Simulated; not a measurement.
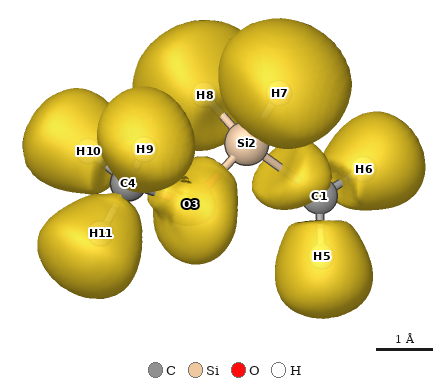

The picture shows: C2H7OSi (SMILES [CH2][SiH2]OC) (doublet). Isosurface of the electron localisation function at 0.75 (yellow), seen at a tilt. Only the valence region is drawn (cores and ρ < 0.01 e/Å³ removed).

Geometry: PBE0-D4/def2-TZVP.

Level of theory: UKS PBE0-D4/def2-TZVPP.

```xyz
11

C    -1.5339    1.4771   -0.7498
Si   -0.6665    0.2950    0.3439
O     0.6603   -0.2337   -0.4699
C     1.5659   -1.1570    0.0839
H    -1.1553    1.7403   -1.7320
H    -2.4599    1.9656   -0.4634
H    -0.2588    0.9377    1.6304
H    -1.5457   -0.8583    0.7060
H     2.0220   -0.7722    1.0039
H     1.0786   -2.1126    0.3113
H     2.3588   -1.3391   -0.6436
```

Describe the localisation domains.

At this value the surface marks out one region between bonded C–Si atoms (shared pairs), seven regions around hydrogen nuclei and one region on O in which the atom's valence shell and bonds are merged. Along the contacts the grid gives the following. C–O (1.41 Å): the ELF peaks at about 0.85 between the atoms: a polar covalent bond. Si–O (1.64 Å): the ELF peaks at about 0.85 between the atoms; a polar covalent bond.

Run time: the PBE0-D4/def2-TZVPP single point behind this (11 atoms in its input) took 1.9 s (wall time) on 4 threads of Intel Xeon 6985P-C. Command: `dft run in.yaml --threads 4 --pin off --events-out ev --progress --plain --max-ram 10444MiB`. The host was shared, so the time is rough. The program was a development build.
